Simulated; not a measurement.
The compound is RuBr2 (1T sheet).

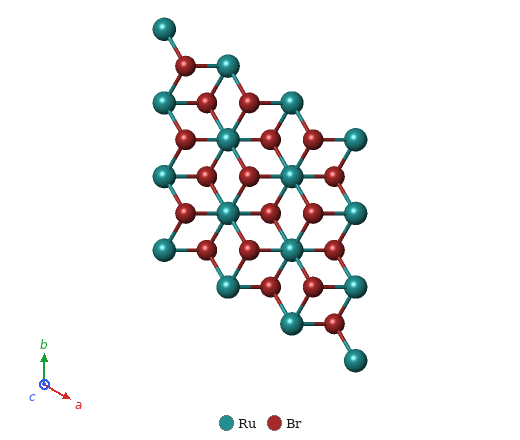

The structure (ruthenium teal, bromine red). 3×3×1 cells are drawn. Some periodic images of atoms are drawn too.

The cell holds 3 atoms: 1 Ru and 2 Br. Cell: a = 3.778 Å, b = 3.778 Å, c = 30.253 Å, α = 90.0°, β = 90.0°, γ = 120.0°. Vacuum lies along c.

```
Ru Br
1.0
     0.00000    2.67170    2.67170
     2.67170   -2.67170    0.00000
    17.46662   17.46662  -17.46662
Ru Br
1 2
Direct
  0.00000 0.00000 0.31776
  0.33333 0.66667 0.36111
  0.66667 0.33333 0.27442
```

The structure was relaxed with PBE. The structure was generated from a model, not taken from a measurement. The runs that relaxed it are not among those shown. The program's search for lower electronic states was switched off, so nothing shows that the state found is the lowest. PAW set soft_2, made with PBE.

A constrained-RPA run (non-magnetic PBE; Ru t2g + anion p, bands v9 to v1, 6×6×1 mesh, medium accuracy) builds 9 functions on bands 6.4 eV wide, with 18.0 electrons in the window. The bare on-site interaction is 14.5 eV and the bare J 0.57 eV.

Question: What U and J survive the screening?

On the Ru t2g shell, U = 3.07 eV (21 % of the bare value), U′ = 2.27 eV, J = 0.38 eV.

The parent state is non-magnetic and the interaction static (zero frequency); U depends on the window and the orbitals, so it belongs to this model alone. A window that holds the anion p bands defines a model with explicit ligands; its U belongs to that model and is not the U of DFT+U.

Measured cost: 7.8 min on 4 threads of Arm Neoverse V1, shared host (SCF and constrained RPA, PBE, RuBr2, 3 atoms, k-mesh 6×6×1, cutoff 420 eV, screening k-mesh 6×6×1).

[Paths, hosts, dates, memory and timing lines, banners, echoed tables and standing remarks are left out of the program output.]

[Logs are printed without paths, hosts, clocks, repeated set-up lines and the standing remarks that a program may print on its own settings, such as how far it seeks lower states.]

[Runs of the session that timed out or met a known fault of the program may be left out.]

[Hosts, paths, dates, database ids (printed as entryN), source tags and the programs' standing remarks are cut or masked in the printed files.]
